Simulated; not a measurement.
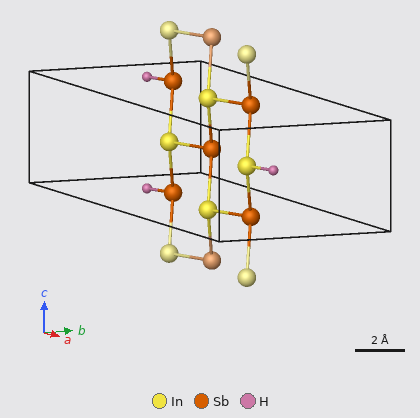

Fig. 1: The input geometry (ball-and-stick view of the cell of the calculation, with the vacuum cut short, seen slightly off an axis; neighbours outside the cell are drawn fainter). An atom can appear more than once, as a periodic image.

# Run report: In3Sb3H2, geometry relaxation (part 1 of 5)

The run: geometry relaxation of In3Sb3H2 (8 atoms in the cell). Method and program: DFT PBE, scalar-relativistic, plane waves, PAW, spin-polarised.

The run did not end well. It belongs to a series of runs on one base structure; here: zigzag ribbon, 3 formula units a period, edges capped with H, edge spins opposed.

**Input**
```yaml
crystal:
  lattice:
    - [21.8, 0.0, 0.0]
    - [0.0, 10.1, 0.0]
    - [0.0, 0.0, 4.6766294897]
  atoms:
    - { symbol: In, position: [0.3445184398, 0.4621100961, 0.5] }
    - { symbol: In, position: [0.5303019233, 0.4621100961, 0.0] }
    - { symbol: In, position: [0.7160854069, 0.4621100961, 0.5], spin: -1.0 }
    - { symbol: Sb, position: [0.2825906119, 0.5378899039, 0.0], spin: 1.0 }
    - { symbol: Sb, position: [0.4683740955, 0.5378899039, 0.5] }
    - { symbol: Sb, position: [0.6541575791, 0.5378899039, 0.0] }
    - { symbol: H, position: [0.7928763149, 0.5090938225, 0.5] }
    - { symbol: H, position: [0.2071236851, 0.4917162417, 0.0] }
basis:
  ecutwfc: 420
kpoints:
  mp_grid: { grid: [1, 1, 12] }
hamiltonian:
  xc: pbe
scf:
  occupations: { method: gaussian, width: 0.05 }
output:
  forces: true
  stress: true
  eigenvalues: true
  populations: true
  write_density: true
  write_potential: true
  elf: true
  volumetric_format: npy
magnetization:
  spin_polarized: true
relax:
  adjacent_minimum: "off"
  f_tol: 0.02
  max_steps: 45
  cell: { fix: [a, b, alpha, beta, gamma], stress_tol: 0.03 }
```

Hardware: 4 threads of Intel Xeon @ 2.50GHz (Skylake/Cascade Lake), 16 GiB of memory available, shared host.

Run as:
```bash
dft run input.yaml --threads 4 --pin off --max-ram 11264MiB --backend cpu --events-out ev --progress --plain --runs-dir out
```

**Log**
```
Engine: dft, x86_64-unknown-linux-gnu
Pseudopotentials: kind: paw
Pseudopotential: In, paw, valence charge 13, recommended cutoff 420 eV (normal), In.paw
Pseudopotential: Sb, paw, valence charge 15, recommended cutoff 420 eV (normal), Sb.paw
Pseudopotential: H, paw, valence charge 1, recommended cutoff 420 eV (normal), H.paw
Functional definition: PBE
  parameter kappa = 0.804
  parameter beta = 0.06672455060314922
  exchange = pbe_x(kappa = kappa, mu = beta*pi^2/3)
  correlation = pbe_c(beta = beta)
Crystal: 8 atoms, lattice volume = 1029.700 Å³
Basis set: ecut = 420 eV, 20083 PW (Γ), exchange–correlation on 300×144×64 points (8 copies of the dense FFT grid, shifted against one another)
Bands: 53, of which v1, the nominal top of the filled ones, is band 43 counted from 1 (42 counted from 0)
Symmetry: 2 space group operations
Space group: Pm (ITA 6), of the structure as read, at distance tolerance 1.0e-4 Å
Magnetic group: BNS 6.18 (UNI 25), of the structure as read, at distance tolerance 1.0e-4 Å
k-points: 7 of 12
Non-local potential: In, projectors of the file, l = 0: 2, l = 1: 2, l = 2: 2, l = 3: 2
Non-local potential: Sb, projectors of the file, l = 0: 2, l = 1: 2, l = 2: 2, l = 3: 2
Non-local potential: H, projectors of the file, l = 0: 2, l = 1: 1
PAW form: soft (Blöchl's): semilocal exchange-correlation on the pseudo side does not see the compensation charge
PAW one-centre angular grid: In, 590 points (default); XC on 64 Gauss nodes
PAW one-centre angular grid: Sb, 590 points (default); XC on 64 Gauss nodes
PAW one-centre angular grid: H, 110 points (default); XC on 64 Gauss nodes
Initial density: superposition of atomic densities (neutral atoms: chi_scale 0, normalization atom)
Starting moments: Σ|m| = 2 μB on 2 of 8 sites
Starting magnetic order: compensated ferrimagnet; no operation exchanges its spin sublattices
Initial wavefunctions: pseudopotential atomic-orbital guess
Functional: x = pbe(κ = 0.804, μ = 0.2195149727645171), c = pbe(β = 0.06672455060314922)
SCF iter   1: F=—  HF=-36276.970892 eV  |F-HF|=—  |Δ(HF+E_count)|=         —  Δρ=1.50e-2 (↑1.39e-2 ↓1.50e-2)  dr2=4.22e0  dr2_m=1.34e0  M=0.000 μB ∫|m|=0.187 μB  β_m=0.30  ethr=3.10e-3  ⟨swp⟩=11.1  Hψ=3685  notcnv=0
preconditioner: auto → Resta (q_TF=auto, 1.804 Å⁻¹)  ε∞=1.5  [insulator: Δε(μ)=1.285 eV  Ē_g=12.347 eV  σ=0.050 eV  W_gap=1.00  n_scr=98 (ndim 8)  ℏωp=8.7 eV  f_vac=0.671  D(μ)=0.00/eV (n_scr^D=0)  ε∞_Penn≈1.5  vacuum switching on, ρ_ref=1.1e-2 e/Å³]
spin=Collinear: Resta preconditioning applied to the charge; magnetization (m = ρ↑ − ρ↓) channel mixes plain (no charge-response kernel on spin).
SCF iter   2: F=—  HF=-36276.177464 eV  |F-HF|=—  |Δ(HF+E_count)|=   7.93e-1  Δρ=9.71e-3 (↑9.66e-3 ↓9.71e-3)  dr2=1.15e0  dr2_m=6.66e-1  M=0.000 μB ∫|m|=0.153 μB  β_m=0.30  ethr=3.10e-3  ⟨swp⟩=3.0  Hψ=1104  notcnv=0  defer=61
SCF iter   3: F=—  HF=-36275.964055 eV  |F-HF|=—  |Δ(HF+E_count)|=   2.13e-1  Δρ=6.38e-3 (↑6.38e-3 ↓6.14e-3)  dr2=1.73e-1  dr2_m=3.32e-1  M=0.000 μB ∫|m|=0.123 μB  β_m=0.30  ethr=1.34e-3  ⟨swp⟩=2.8  Hψ=938  notcnv=0  defer=61
SCF iter   4: F=—  HF=-36275.971745 eV  |F-HF|=—  |Δ(HF+E_count)|=   7.69e-3  Δρ=4.32e-3 (↑4.32e-3 ↓4.21e-3)  dr2=2.45e-2  dr2_m=1.66e-1  M=0.000 μB ∫|m|=0.096 μB  β_m=0.30  ethr=2.01e-4  ⟨swp⟩=2.9  Hψ=1034  notcnv=0  defer=61
SCF iter   5: F=—  HF=-36275.987084 eV  |F-HF|=—  |Δ(HF+E_count)|=   1.53e-2  Δρ=2.99e-3 (↑2.98e-3 ↓2.99e-3)  dr2=4.68e-3  dr2_m=8.28e-2  M=0.000 μB ∫|m|=0.077 μB  β_m=0.30  ethr=2.85e-5  ⟨swp⟩=1.9  Hψ=837  notcnv=0  defer=61
SCF iter   6: F=—  HF=-36275.995730 eV  |F-HF|=—  |Δ(HF+E_count)|=   8.65e-3  Δρ=2.12e-3 (↑2.08e-3 ↓2.12e-3)  dr2=6.64e-4  dr2_m=4.14e-2  M=0.000 μB ∫|m|=0.061 μB  β_m=0.30  ethr=5.44e-6  ⟨swp⟩=2.4  Hψ=997  notcnv=0  defer=61
Mixer restart at iter 6: flushing history
spin-set hold released at iteration 6 (site moments contracting): the magnetisation degrees of freedom join the quasi-Newton model from the next iteration; the mixer history was flushed
SCF iter   7: F=—  HF=-36275.999850 eV  |F-HF|=—  |Δ(HF+E_count)|=   4.12e-3  Δρ=1.50e-3 (↑1.47e-3 ↓1.50e-3)  dr2=2.98e-4  dr2_m=2.06e-2  M=0.000 μB ∫|m|=0.048 μB  β_m=0.65  ethr=7.72e-7  ⟨swp⟩=2.0  Hψ=850  notcnv=0  defer=61
SCF iter   8: F=—  HF=-36276.004383 eV  |F-HF|=—  |Δ(HF+E_count)|=   4.53e-3  Δρ=5.12e-5 (↑5.12e-5 ↓3.80e-5)  dr2=2.88e-4  dr2_m=1.15e-5  M=0.000 μB ∫|m|=0.012 μB  β_m=0.54  ethr=3.47e-7  ⟨swp⟩=3.0  Hψ=1291  notcnv=0  defer=61
SCF iter   9: F=—  HF=-36276.004355 eV  |F-HF|=—  |Δ(HF+E_count)|=   2.78e-5  Δρ=3.47e-5 (↑2.89e-5 ↓3.47e-5)  dr2=7.87e-5  dr2_m=7.61e-6  M=0.000 μB ∫|m|=0.010 μB  β_m=0.46  ethr=3.35e-7  ⟨swp⟩=2.4  Hψ=853  notcnv=0  defer=59
SCF iter  10: F=—  HF=-36276.004421 eV  |F-HF|=—  |Δ(HF+E_count)|=   6.56e-5  Δρ=2.28e-5 (↑1.93e-5 ↓2.28e-5)  dr2=6.45e-6  dr2_m=3.97e-6  M=0.000 μB ∫|m|=0.007 μB  β_m=0.67  ethr=9.15e-8  ⟨swp⟩=1.9  Hψ=800  notcnv=0  defer=59
SCF iter  11: F=—  HF=-36276.004433 eV  |F-HF|=—  |Δ(HF+E_count)|=   1.19e-5  Δρ=1.26e-5 (↑1.26e-5 ↓9.72e-6)  dr2=5.15e-6  dr2_m=9.48e-7  M=0.000 μB ∫|m|=0.004 μB  β_m=0.61  ethr=7.50e-9  ⟨swp⟩=2.9  Hψ=1322  notcnv=0  defer=59
SCF iter  12: F=—  HF=-36276.004435 eV  |F-HF|=—  |Δ(HF+E_count)|=   2.46e-6  Δρ=3.57e-6 (↑3.15e-6 ↓3.57e-6)  dr2=2.47e-7  dr2_m=8.84e-8  M=0.000 μB ∫|m|=0.001 μB  β_m=0.56  ethr=5.99e-9  ⟨swp⟩=3.1  Hψ=1389  notcnv=0  defer=59
SCF iter  13: F=—  HF=-36276.004435 eV  |F-HF|=—  |Δ(HF+E_count)|=   2.39e-7  Δρ=1.35e-6 (↑1.29e-6 ↓1.35e-6)  dr2=8.33e-9  dr2_m=1.49e-8  M=0.000 μB ∫|m|=0.000 μB  β_m=0.69  ethr=1.16e-10  ⟨swp⟩=23.4  Hψ=6449  notcnv=0
SCF iter  14: F=—  HF=-36276.004435 eV  |F-HF|=—  |Δ(HF+E_count)|=   5.50e-8  Δρ=3.91e-7 (↑3.91e-7 ↓3.57e-7)  dr2=5.95e-9  dr2_m=9.88e-10  M=0.000 μB ∫|m|=0.000 μB  β_m=0.62  ethr=9.69e-12  ⟨swp⟩=9.0  Hψ=4461  notcnv=0
SCF iter  15: F=—  HF=-36276.004435 eV  |F-HF|=—  |Δ(HF+E_count)|=   2.82e-9  Δρ=1.66e-7 (↑1.66e-7 ↓1.64e-7)  dr2=2.81e-9  dr2_m=1.66e-10  M=0.000 μB ∫|m|=0.000 μB  β_m=0.53  ethr=6.92e-12  ⟨swp⟩=8.0  Hψ=4088  notcnv=0
SCF iter  16: F=-36276.004435 eV  HF=-36276.004435 eV  |F-HF|=8.00e-11  |Δ(HF+E_count)|=  5.09e-11  Δρ=9.59e-8 (↑9.59e-8 ↓9.24e-8)  dr2=1.50e-10  dr2_m=7.02e-11  M=0.000 μB ∫|m|=0.000 μB  ethr=3.27e-12  ⟨swp⟩=7.1  Hψ=3713  notcnv=0
WARN: the starting moments were not kept: the SCF closed with an absolute magnetisation of 2.9e-5 μB, where they sum to 2 μB in size (2 sites). That is at most 0.1 of that sum. Measured as dr2_m measures the in/out step, that magnetisation stands 2.3e-11 eV from none, at or under the dr2_threshold of 1.0e-7 eV: it is no larger than a step whose dr2_m would equal this threshold. The system may hold no moment; this SCF shows only that its start led to no more than that. To try another start: raise the starting moments (crystal.atoms[].spin, magnetization.per_species, magnetization.initial_magnetization, or on a non-collinear deck that types none of these the spinor_matrix: blocks that start its atoms; where the total moment is fixed, keep their sum and leave initial_magnetization as it is; typed ones take the place of any that the run laid by itself, positive ones on a crystal's lanthanoids without a Hubbard term where scf.initial_density.shell_occupations: [] is typed) or, if the notice of its spin-set hold's release reads "site moments contracting" or "site moments show no strong build", lengthen the hold (scf.mixing.spin_hold: { on: { confirm: 4 } }). Each may lead to a state that holds a moment. A second SCF, from the converged charge density, with the starting moments and any scf.initial_density.shell_occupations laid on it anew, would have followed, and was not run: the deck does not ask for one (magnetization.retry_lost_moments is false, the default). To let it run, set magnetization.retry_lost_moments: true and run the deck again, where that key's refused combinations let it; where memory then withholds it, that run's warning says so.
SCF 1 converged in 16 iterations: F = -36276.004435 eV  dr2 = 1.50e-10
  greatest PAW one-centre occupation: 0.995 electrons in one spin orbital (limit 2), on the Sb atom at site 3 (counted from 0), in its partial waves of l = 2
relax step   1: F+E_penalty+E_count = -36276.00443533 eV  Δ(F+E_penalty+E_count) = +0.000e0 eV  max|allowed force component| = 5.376e-1 eV/Å  Δτ_max = 0.0000 Å  P = -0.037 GPa  Ω = 1029.700 Å³  fix = [a, b, alpha, beta, gamma]  reactions: a -0.056, b +0.021 GPa; gamma -0.049 GPa/rad  (16 SCF iters, dr2 threshold 1.00e-7 eV, accepted)
Crystal: 8 atoms, lattice volume = 1029.134 Å³
Initial density: handed on by an earlier stage of this run
Starting moments: Σ|m| = 2 μB on 2 of 8 sites; this step starts from the density that it was given
Initial wavefunctions: those handed on with the density
iter 1 solved again at ethr=1.51e-4 eV; its pass at ethr=3.10e-3 eV (dr2=1.29e-1 eV) is discarded
SCF iter   1: F=—  HF=-36276.103620 eV  |F-HF|=—  |Δ(HF+E_count)|=         —  Δρ=4.91e-3 (↑4.91e-3 ↓4.55e-3)  dr2=1.31e-1  dr2_m=1.82e-1  M=0.000 μB ∫|m|=0.082 μB  β_m=0.30  ethr=1.51e-4  ⟨swp⟩=3.3  Hψ=3650  notcnv=0
preconditioner: auto → Resta (q_TF=auto, 1.804 Å⁻¹)  ε∞=1.5  [insulator: Δε(μ)=1.468 eV  Ē_g=12.505 eV  σ=0.050 eV  W_gap=1.00  n_scr=98 (ndim 8)  ℏωp=8.7 eV  f_vac=0.700  D(μ)=0.00/eV (n_scr^D=0)  ε∞_Penn≈1.5  vacuum switching on, ρ_ref=1.1e-2 e/Å³]
spin=Collinear: Resta preconditioning applied to the charge; magnetization (m = ρ↑ − ρ↓) channel mixes plain (no charge-response kernel on spin).
SCF iter   2: F=—  HF=-36276.127390 eV  |F-HF|=—  |Δ(HF+E_count)|=   2.38e-2  Δρ=3.41e-3 (↑3.41e-3 ↓3.31e-3)  dr2=4.66e-2  dr2_m=9.25e-2  M=0.000 μB ∫|m|=0.064 μB  β_m=0.54  ethr=1.51e-4  ⟨swp⟩=3.9  Hψ=979  notcnv=0
SCF iter   3: F=—  HF=-36276.186963 eV  |F-HF|=—  |Δ(HF+E_count)|=   5.96e-2  Δρ=9.97e-4 (↑9.89e-4 ↓9.97e-4)  dr2=1.29e-1  dr2_m=6.24e-3  M=0.000 μB ∫|m|=0.025 μB  β_m=0.44  ethr=5.41e-5  ⟨swp⟩=3.3  Hψ=1450  notcnv=0  defer=56
SCF iter   4: F=—  HF=-36276.166387 eV  |F-HF|=—  |Δ(HF+E_count)|=   2.06e-2  Δρ=2.23e-4 (↑1.65e-4 ↓2.23e-4)  dr2=7.19e-4  dr2_m=2.79e-4  M=0.000 μB ∫|m|=0.013 μB  β_m=0.49  ethr=5.41e-5  ⟨swp⟩=3.5  Hψ=961  notcnv=0  defer=60
SCF iter   5: F=—  HF=-36276.166574 eV  |F-HF|=—  |Δ(HF+E_count)|=   1.87e-4  Δρ=8.18e-5 (↑6.65e-5 ↓8.18e-5)  dr2=2.76e-4  dr2_m=3.53e-5  M=0.000 μB ∫|m|=0.007 μB  β_m=0.48  ethr=8.36e-7  ⟨swp⟩=2.0  Hψ=1339  notcnv=0  defer=60
SCF iter   6: F=—  HF=-36276.166576 eV  |F-HF|=—  |Δ(HF+E_count)|=   2.39e-6  Δρ=3.75e-5 (↑3.48e-5 ↓3.75e-5)  dr2=8.04e-5  dr2_m=8.04e-6  M=0.000 μB ∫|m|=0.004 μB  β_m=0.46  ethr=3.21e-7  ⟨swp⟩=2.0  Hψ=788  notcnv=0  defer=60
SCF iter   7: F=—  HF=-36276.166576 eV  |F-HF|=—  |Δ(HF+E_count)|=   5.15e-8  Δρ=1.76e-5 (↑1.72e-5 ↓1.76e-5)  dr2=4.53e-6  dr2_m=2.25e-6  M=0.000 μB ∫|m|=0.003 μB  β_m=0.49  ethr=9.34e-8  ⟨swp⟩=2.0  Hψ=791  notcnv=0  defer=60
iter 8 did not close the SCF: its close was put off for a magnetic moment that had not settled (scf_convergence_deferred on its scf_iter line)
SCF iter   8: F=-36276.166582 eV  HF=-36276.166581 eV  |F-HF|=1.01e-6  |Δ(HF+E_count)|=   4.76e-6  Δρ=7.14e-6 (↑6.92e-6 ↓7.14e-6)  dr2=2.27e-7  dr2_m=4.20e-7  M=0.000 μB ∫|m|=0.001 μB  β_m=0.59  ethr=9.30e-10  ⟨swp⟩=19.0  Hψ=6744  notcnv=0
iter 9 did not close the SCF: its close was put off for a magnetic moment that had not settled (scf_convergence_deferred on its scf_iter line)
SCF iter   9: F=-36276.166583 eV  HF=-36276.166582 eV  |F-HF|=5.85e-8  |Δ(HF+E_count)|=   1.30e-6  Δρ=2.55e-6 (↑2.12e-6 ↓2.55e-6)  dr2=8.15e-8  dr2_m=4.65e-8  M=0.000 μB ∫|m|=0.001 μB  β_m=0.60  ethr=2.64e-10  ⟨swp⟩=9.1  Hψ=5419  notcnv=0
iter 10 did not close the SCF: its close was put off for a magnetic moment that had not settled (scf_convergence_deferred on its scf_iter line)
SCF iter  10: F=-36276.166583 eV  HF=-36276.166583 eV  |F-HF|=5.75e-9  |Δ(HF+E_count)|=   1.31e-7  Δρ=1.26e-6 (↑1.26e-6 ↓9.70e-7)  dr2=2.63e-8  dr2_m=1.03e-8  M=0.000 μB ∫|m|=0.000 μB  β_m=0.57  ethr=9.48e-11  ⟨swp⟩=8.1  Hψ=4957  notcnv=0
iter 11 did not close the SCF: its close was put off for a magnetic moment that had not settled (scf_convergence_deferred on its scf_iter line)
SCF iter  11: F=-36276.166583 eV  HF=-36276.166583 eV  |F-HF|=4.86e-9  |Δ(HF+E_count)|=   2.92e-8  Δρ=4.72e-7 (↑4.38e-7 ↓4.72e-7)  dr2=5.98e-10  dr2_m=1.86e-9  M=0.000 μB ∫|m|=0.000 μB  β_m=0.67  ethr=3.06e-11  ⟨swp⟩=6.8  Hψ=4448  notcnv=0
SCF iter  12: F=-36276.166583 eV  HF=-36276.166583 eV  |F-HF|=2.91e-10  |Δ(HF+E_count)|=   7.27e-9  Δρ=1.63e-7 (↑1.62e-7 ↓1.63e-7)  dr2=9.50e-10  dr2_m=2.15e-10  M=0.000 μB ∫|m|=0.000 μB  ethr=1.00e-12  ⟨swp⟩=5.1  Hψ=4326  notcnv=0
the starting moments were not kept: the SCF closed with an absolute magnetisation of 4.9e-5 μB, where they sum to 2 μB in size (2 sites). That is at most 0.1 of that sum. Measured as dr2_m measures the in/out step, that magnetisation stands 7.5e-11 eV from none, at or under the dr2_threshold of 8.0e-7 eV: it is no larger than a step whose dr2_m would equal this threshold.
SCF 2 converged in 12 iterations: F = -36276.166583 eV  dr2 = 9.50e-10
[... from here on the iterations of each SCF are left out, up to the last one ...]
relax step   2: F+E_penalty+E_count = -36276.16658262 eV  Δ(F+E_penalty+E_count) = -1.621e-1 eV  max|allowed force component| = 5.051e-1 eV/Å  Δτ_max = 0.1948 Å  P = -0.088 GPa  Ω = 1029.134 Å³  energy of the carried Pulay correction = +3.537e-5 eV  fix = [a, b, alpha, beta, gamma]  reactions: a -0.224, b -0.018 GPa; gamma +0.088 GPa/rad  (12 SCF iters, dr2 threshold 8.00e-7 eV, accepted)
[... from here on the SCF iterations and repeated set-up lines of each step are left out, up to the last step ...]
SCF 3 converged in 10 iterations: F = -36276.221972 eV  dr2 = 2.33e-9
relax step   3: F+E_penalty+E_count = -36276.22197237 eV  Δ(F+E_penalty+E_count) = -5.539e-2 eV  max|allowed force component| = 1.001e-1 eV/Å  Δτ_max = 0.1646 Å  P = +0.001 GPa  Ω = 1027.676 Å³  energy of the carried Pulay correction = +1.267e-4 eV  fix = [a, b, alpha, beta, gamma]  reactions: a +0.029, b +0.022 GPa; gamma -0.004 GPa/rad  (10 SCF iters, dr2 threshold 8.00e-7 eV, accepted)
SCF 4 converged in 11 iterations: F = -36276.271605 eV  dr2 = 6.62e-10
relax step   4: F+E_penalty+E_count = -36276.27160523 eV  Δ(F+E_penalty+E_count) = -4.963e-2 eV  max|allowed force component| = 1.556e-1 eV/Å  Δτ_max = 0.1973 Å  P = -0.007 GPa  Ω = 1024.925 Å³  energy of the carried Pulay correction = +2.992e-4 eV  fix = [a, b, alpha, beta, gamma]  reactions: a -0.015, b +0.017 GPa; gamma +0.009 GPa/rad  (11 SCF iters, dr2 threshold 6.26e-7 eV, accepted)
SCF 5 converged in 12 iterations: F = -36276.320042 eV  dr2 = 9.93e-11
relax step   5: F+E_penalty+E_count = -36276.32004236 eV  Δ(F+E_penalty+E_count) = -4.844e-2 eV  max|allowed force component| = 1.354e-1 eV/Å  Δτ_max = 0.1953 Å  P = -0.022 GPa  Ω = 1021.349 Å³  energy of the carried Pulay correction = +5.241e-4 eV  fix = [a, b, alpha, beta, gamma]  reactions: a -0.025, b +0.005 GPa; gamma +0.009 GPa/rad  (12 SCF iters, dr2 threshold 8.00e-7 eV, accepted)
SCF 6 converged in 11 iterations: F = -36276.347949 eV  dr2 = 1.05e-9
relax step   6: F+E_penalty+E_count = -36276.34794949 eV  Δ(F+E_penalty+E_count) = -2.791e-2 eV  max|allowed force component| = 3.534e-1 eV/Å  Δτ_max = 0.1956 Å  P = -0.093 GPa  Ω = 1019.360 Å³  energy of the carried Pulay correction = +6.496e-4 eV  fix = [a, b, alpha, beta, gamma]  reactions: a -0.200, b -0.036 GPa; gamma +0.011 GPa/rad  (11 SCF iters, dr2 threshold 8.00e-7 eV, accepted)
SCF 7 converged in 11 iterations: F = -36276.391024 eV  dr2 = 8.16e-10
relax step   7: F+E_penalty+E_count = -36276.39102362 eV  Δ(F+E_penalty+E_count) = -4.307e-2 eV  max|allowed force component| = 1.775e-1 eV/Å  Δτ_max = 0.1947 Å  P = -0.071 GPa  Ω = 1018.279 Å³  energy of the carried Pulay correction = +7.178e-4 eV  fix = [a, b, alpha, beta, gamma]  reactions: a -0.195, b +0.046 GPa; gamma -0.017 GPa/rad  (11 SCF iters, dr2 threshold 8.00e-7 eV, accepted)
SCF 8 converged in 11 iterations: F = -36276.417098 eV  dr2 = 7.13e-10
relax step   8: F+E_penalty+E_count = -36276.41709796 eV  Δ(F+E_penalty+E_count) = -2.607e-2 eV  max|allowed force component| = 3.466e-1 eV/Å  Δτ_max = 0.1957 Å  P = -0.125 GPa  Ω = 1016.482 Å³  energy of the carried Pulay correction = +8.315e-4 eV  fix = [a, b, alpha, beta, gamma]  reactions: a -0.232, b -0.068 GPa; gamma +0.021 GPa/rad  (11 SCF iters, dr2 threshold 8.00e-7 eV, accepted)
SCF 9 converged in 12 iterations: F = -36276.454419 eV  dr2 = 1.11e-10
relax step   9: F+E_penalty+E_count = -36276.45441863 eV  Δ(F+E_penalty+E_count) = -3.732e-2 eV  max|allowed force component| = 1.740e-1 eV/Å  Δτ_max = 0.1933 Å  P = -0.080 GPa  Ω = 1016.197 Å³  energy of the carried Pulay correction = +8.495e-4 eV  fix = [a, b, alpha, beta, gamma]  reactions: a -0.184, b -0.021 GPa; gamma +0.033 GPa/rad  (12 SCF iters, dr2 threshold 8.00e-7 eV, accepted)
SCF 10 converged in 11 iterations: F = -36276.482041 eV  dr2 = 5.62e-10
relax step  10: F+E_penalty+E_count = -36276.48204080 eV  Δ(F+E_penalty+E_count) = -2.762e-2 eV  max|allowed force component| = 9.934e-2 eV/Å  Δτ_max = 0.1940 Å  P = -0.028 GPa  Ω = 1015.175 Å³  energy of the carried Pulay correction = +9.143e-4 eV  fix = [a, b, alpha, beta, gamma]  reactions: a -0.081, b +0.011 GPa; gamma -0.000 GPa/rad  (11 SCF iters, dr2 threshold 8.00e-7 eV, accepted)
SCF 11 converged in 12 iterations: F = -36276.506897 eV  dr2 = 8.51e-11
```

The PBE cell relaxation behind this (8 atoms in its input) lasted 27 min of wall time on 4 threads of Intel Xeon Platinum 8259CL (Skylake/Cascade Lake). The machine was shared, so the time is rough. The program was a development build.
